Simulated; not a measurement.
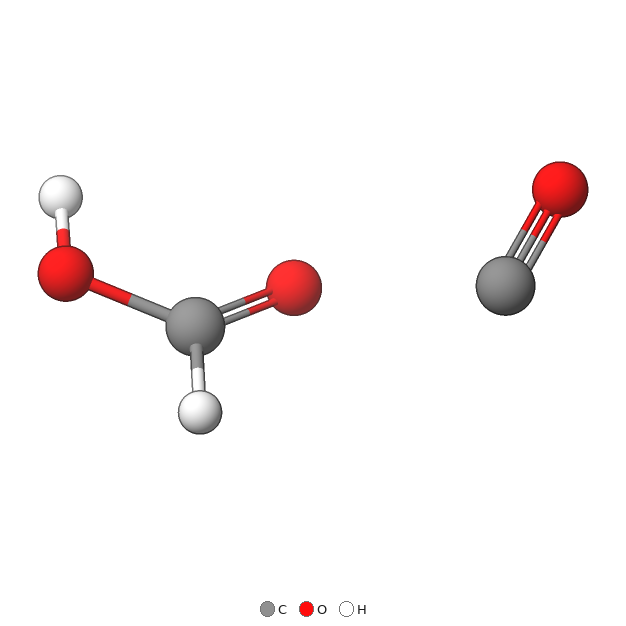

The picture shows the input geometry.

Input:

```yaml
crystal:
  periodic: [false, false, false]
  atoms:
    - {symbol: C, position_ang: [0.079000, -0.444300, -2.257000]}
    - {symbol: O, position_ang: [-0.309000, 0.455600, -2.824200]}
    - {symbol: O, position_ang: [0.358400, 0.339700, 1.846300]}
    - {symbol: C, position_ang: [0.070900, -0.317600, 0.741000]}
    - {symbol: O, position_ang: [-0.704000, 0.046200, -0.095500]}
    - {symbol: H, position_ang: [-0.140900, 1.173100, 1.893400]}
    - {symbol: H, position_ang: [0.645600, -1.252700, 0.696000]}
basis:
  gaussian: {orbitals: def2-SVP}
hamiltonian: {xc: pbe, dispersion: d4}
relax: {f_tol: 0.03, max_steps: 250}
```

Command:

```sh
dft run in.yaml --threads 4 --pin off --events-out ev --progress --plain --max-ram 9574MiB
```

Output (its end):

```
mean field -8232.06460140 eV, -302.5227942076 hartree, gradient 1.5e-5 eV, S^2 0.000000; 1 other end points of the search recorded, 0 dependent functions left out
the calculation of the forces begins
reference -8232.06462564 eV, -302.5227950986 hartree; 19, 19 occupied and 61, 61 virtual orbitals, 861 factors
Total energy: -8232.15006077 eV, -302.5259347817 hartree
Atom 0 at     0.118848    -0.605277    -2.433507 Å, force     0.002211    -0.003295    -0.000940 eV/Å
Atom 1 at    -0.417466    -0.005404    -3.243929 Å, force    -0.001621     0.002003     0.001760 eV/Å
Atom 2 at     0.251906     0.041491     2.096987 Å, force    -0.000479     0.003204     0.008624 eV/Å
Atom 3 at     0.128787    -0.046088     0.759483 Å, force    -0.008251     0.013122    -0.013205 eV/Å
Atom 4 at    -0.516972     0.712169     0.068307 Å, force     0.009730    -0.009636     0.018053 eV/Å
Atom 5 at    -0.276405     0.825149     2.372908 Å, force    -0.002003    -0.001535    -0.008655 eV/Å
Atom 6 at     0.711302    -0.922040     0.379751 Å, force     0.000412    -0.003862    -0.005636 eV/Å
Dipole moment:     0.046705    -0.004835     0.307993 e Å
```

Time and hardware: the run behind this (7 atoms in its input) took 11 s on 4 threads of Arm Neoverse V1. The host was shared, and the program was a development build.
